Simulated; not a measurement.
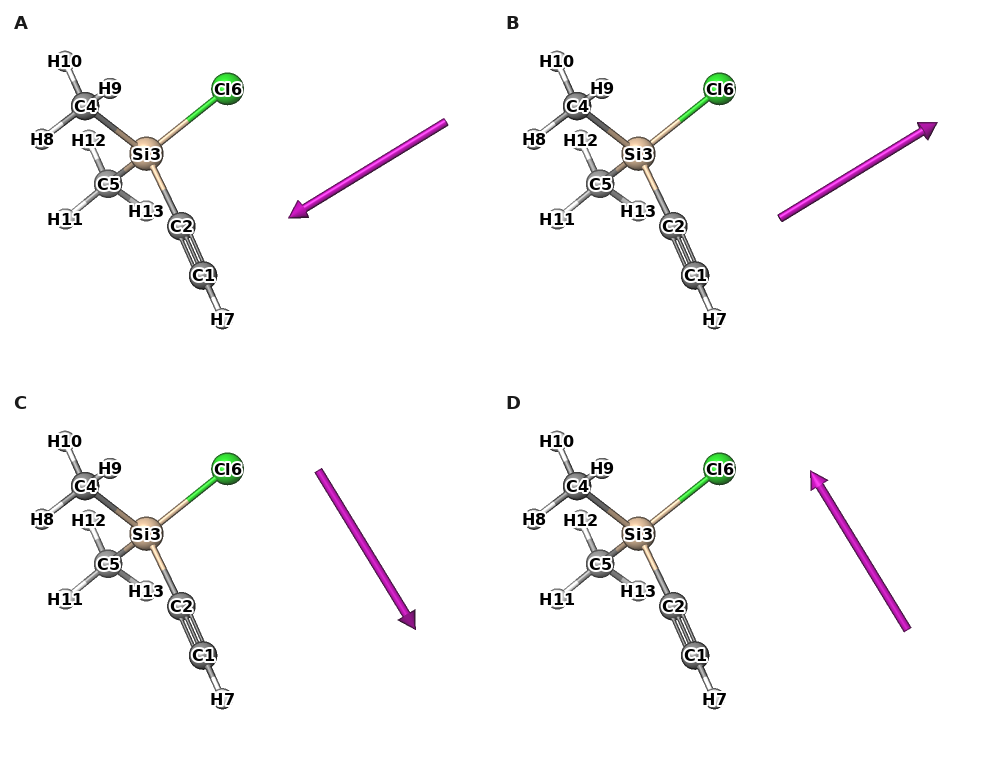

The same molecule four times, each with an arrow. Computed geometry: PBE-D4/def2-SVP optimisation. No frequency run is at hand to confirm it as a minimum. Method: RKS PBE-D4/def2-SVP.

**Which arrow points along the dipole moment, from the negative to the positive end?**

A. The dipole moment is 2.03 D; it points from the side of Cl6 to the side of H8, H11 (the outermost atoms at the two ends).

Timing: the run behind this (13 atoms in its input) needed 13 s (wall time) on 2 threads of AMD EPYC 7R13. The host was shared, and the program was a development build.
